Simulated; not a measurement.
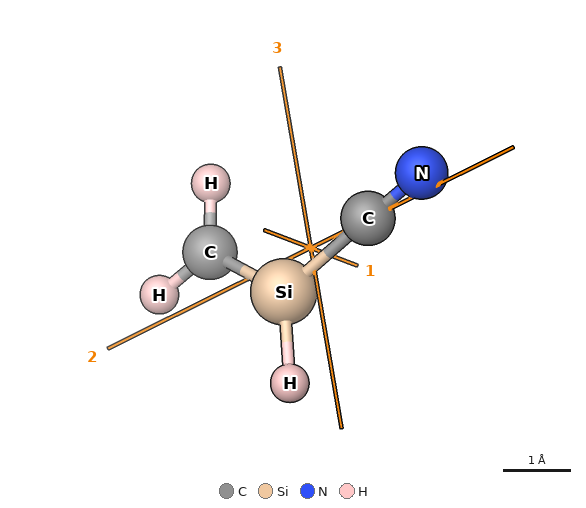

The three principal axes of inertia are drawn and numbered. Distant atoms are faded towards the background colour. Computed geometry: PBE0-D4/def2-TZVP optimisation. No frequency run is at hand to confirm it as a minimum. Masses are those of the most abundant isotopes; constants are for the rigid equilibrium geometry.

Which line is the a axis (least moment of inertia), which b and which c?

a is line 2, b is line 3, c is line 1; the moments are 20.6, 150, 170 u Å².

Classify the rotor and give the rotational constants (cm⁻¹).

An asymmetric top (Cs): A = 0.817, B = 0.113, C = 0.0990 cm⁻¹. Ray's parameter κ is −0.96, close to the prolate limit.

The PBE0-D4/def2-TZVP run behind this (7 atoms in its input) needed 11 s (wall time) on 2 threads of Intel Xeon 6975P-C. The host was shared, and the program was a development build.
